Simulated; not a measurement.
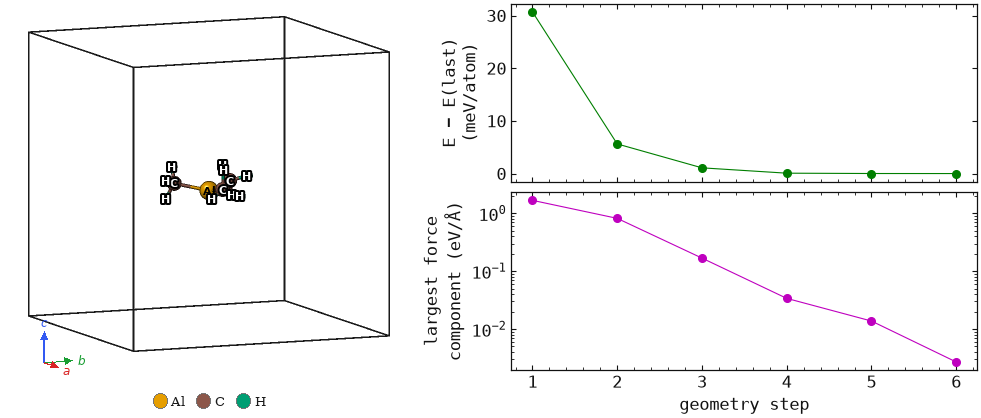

Beside the plot: the structure at the start.

History of a geometry optimisation. Only the atoms move.

The run: AlH$_{9}$C$_{3}$ (13 atoms in the cell), by DFT PBEsol, scalar-relativistic, plane waves, PAW; cutoff 420 eV, 1×1×1 k-mesh, Gaussian smearing of 0.005 eV.

> How did it end, and what did it gain?

The optimisation met its thresholds at geometry 6, counting the start as the first. The energy fell by about 31 meV/atom from the first step to the last. The largest force component goes from about 1.7 eV/Å at the start to 2.7 × 10⁻³ eV/Å at the end.

The PBEsol relaxation behind this (13 atoms in its input) took 28 s of wall time on 4 threads (processor not recorded). The program was a development build.
